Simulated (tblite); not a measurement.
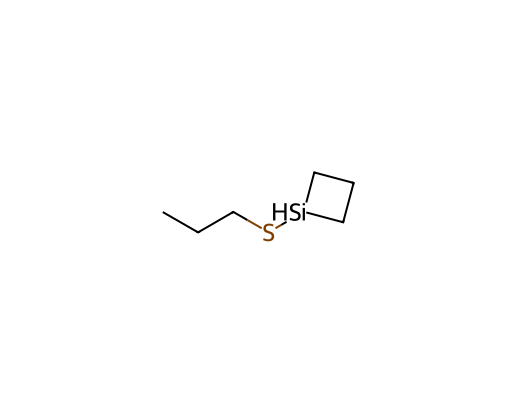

The drawing above gives the connectivity. The geometry was computed by an optimisation with GFN2-xTB. A GFN2-xTB frequency run at this geometry shows a minimum.

What does the molecule look like in three dimensions?

It has 22 atoms: 6 carbon, 14 hydrogen, 1 sulfur and 1 silicon (C6H14SSi). Its SMILES string is `CCCS[SiH]1CCC1`. Independent rings (smallest set): 1 of 4 members. Among its groups: Si–H bond. The point group is C1. Coordination, clear cases only: 4 C tetrahedral; 1 S bent.

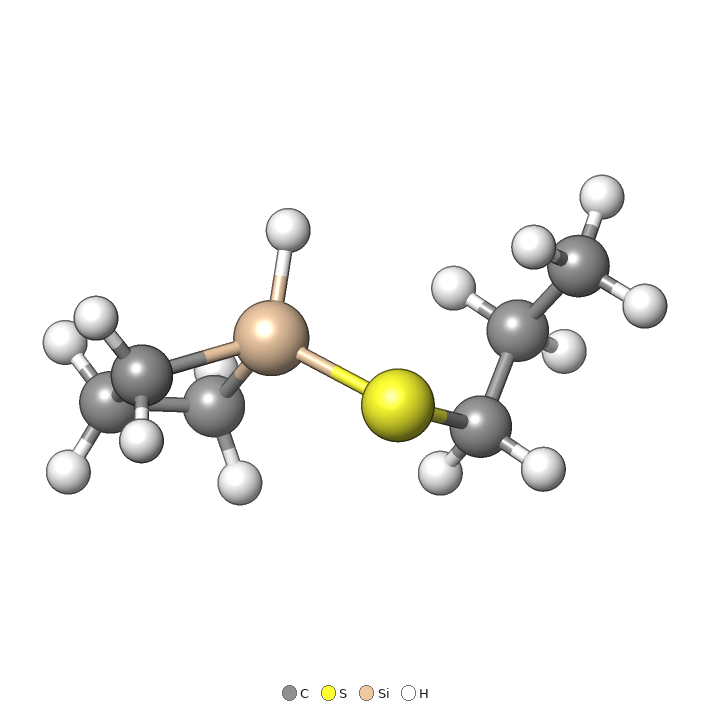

Cost: the GFN2-xTB harmonic vibrations run behind this (22 atoms in its input) took 1.7 s of wall time on one thread of Intel Xeon Platinum 8488C, with a peak memory of 0.18 GiB. The host was shared with other jobs, which can slow a run.
